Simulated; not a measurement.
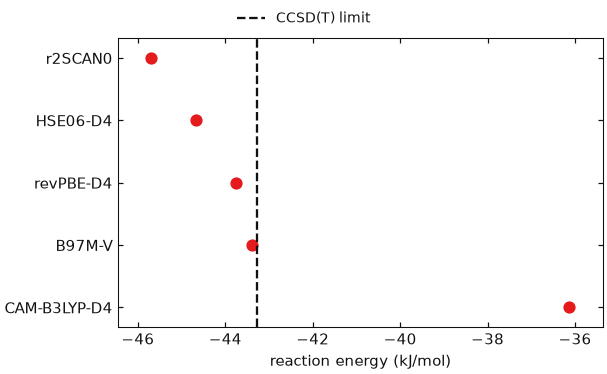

Electronic reaction energy of C₃H₉AlO ([CH3][Al]([CH3])[CH2]O) + CH₄S (CS) → C₃H₉AlS ([CH3][Al]([CH3])[CH2]S) + CH₄O (CO) (SMILES in brackets) at several levels (functionals in def2-TZVPP unless a basis is named), isolated molecules at PBE0-D4 triple-zeta geometries, minima by their frequencies, no zero-point or thermal terms. The line is frozen-core CCSD(T) at the basis limit (MP2 extrapolated from triple and quadruple zeta, plus CCSD(T) less MP2 in a smaller set). No dispersion term is added to r2SCAN0.

> What do zero-point energy and temperature add?

Zero-point change 3.3 kJ/mol; at 298.15 K and 1 bar the CCSD(T) limit plus thermal terms gives an enthalpy of reaction of −41.4 and a free energy of −32.7 kJ/mol (harmonic PBE0-D4 modes, ideal gas).

> Which level comes closest to the line (CCSD(T) limit), and which misses most?

Closest B97M-V (−43.4 kJ/mol), against −43.3 kJ/mol; farthest CAM-B3LYP-D4 (−36.1 kJ/mol).

Caveats: one conformer of each flexible molecule.
